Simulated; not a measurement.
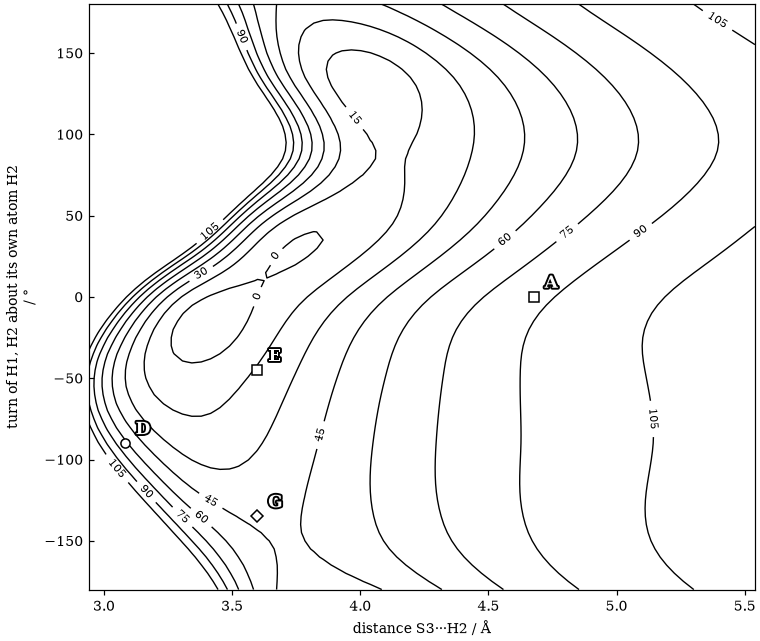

The pair H₂···CS₂. The turn is about an axis along (−0.68, 0.74, 0.01) in the frame of the relaxed pair, normal to the line between the partners. Coordinates scanned: (1) distance S3···H2; (2) turn of H1, H2 about its own atom H2. Grid: 9 × 8 points. Points are written as (first, second). Energies are in cm⁻¹, from the lowest grid point. Method: RKS r2SCAN0-D4/def2-TZVPD.

Drawn: contour lines labelled in cm⁻¹ (none above 105), lettered points. Between grid points the surface is interpolated.

### Rank the lettered points by energy, lowest first.

E (16 cm⁻¹), G (42 cm⁻¹), D (63 cm⁻¹), A (86 cm⁻¹).

The run behind this (5 atoms in its input) took 13 min of wall time on one thread of Arm Neoverse V1. The host was shared with other jobs. The program was a development build.
